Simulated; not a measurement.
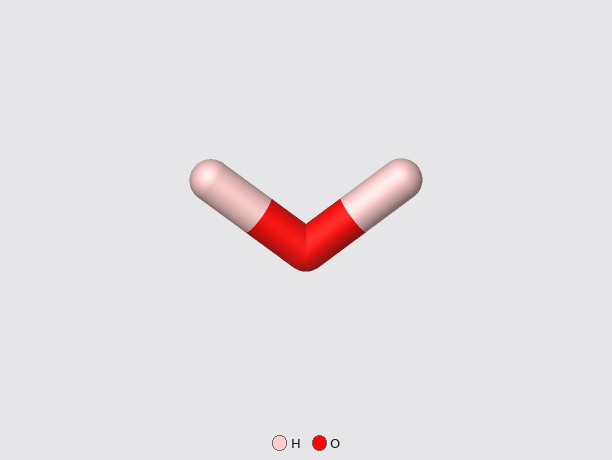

Rendered structure (stick style).

**Give the formula.**

H₂O, 3 atoms: 2 hydrogen and 1 oxygen.

**Which point group does it belong to?**

C2v.

**Count the bonded pairs by element.**

2 O–H. Sticks follow a distance rule.

The parts below concern this one geometry. Atoms keep their numbers from picture to picture. The computed structure is the end point of a PBE0-D4/def2-TZVP optimisation.

## Vibrations

Harmonic vibrations computed with RKS PBE0-D4/def2-TZVP at a stationary point of the same level.

**List the wavenumbers.**

3 modes: 1623, 3852, 3959 cm⁻¹.

## Charges

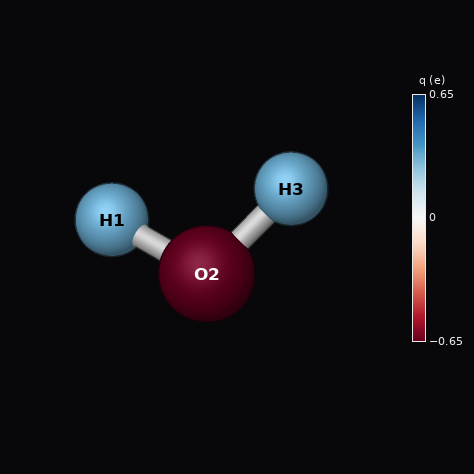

Atoms are coloured by their Mulliken charges. Properties computed with RKS PBE0-D4/def2-TZVP.

List the Mulliken charges.

```json
{"atom": "H1", "value (e)": "0.32"}
{"atom": "O2", "value (e)": "−0.65"}
{"atom": "H3", "value (e)": "0.32"}
```

## Dipole moment

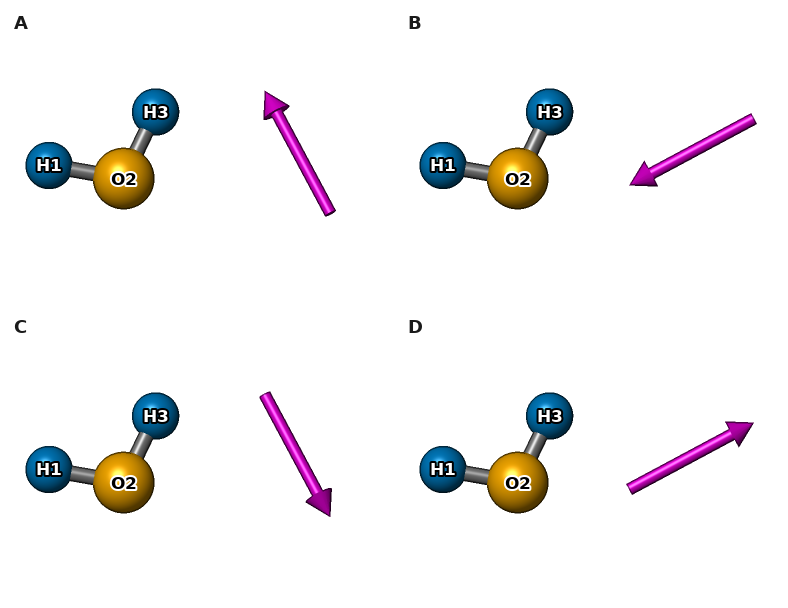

The same molecule four times, each with an arrow. Properties computed with RKS PBE0-D4/def2-TZVP.

**Which arrow points along the dipole moment, from the negative to the positive end?**

A. The dipole moment is 2.07 D; it points from the side of O2 to the side of H1, H3 (the outermost atoms at the two ends).

Mulliken values depend strongly on the basis set and can even reverse the polarity of a bond.

Wall times with 3 atoms in the input: PBE0-D4/def2-TZVP vibrational analysis, 0.8 s; PBE0-D4/def2-TZVP relaxation, 0.85 s. They ran on 4 threads of Intel Xeon Platinum 8259CL. Launch command: `dft run in.yaml --threads 4 --pin off --events-out ev --progress --plain --max-ram 9574MiB`. The times give a sense of scale, and aren't a controlled comparison. The hosts were shared, so the times are rough. The program was a development build.
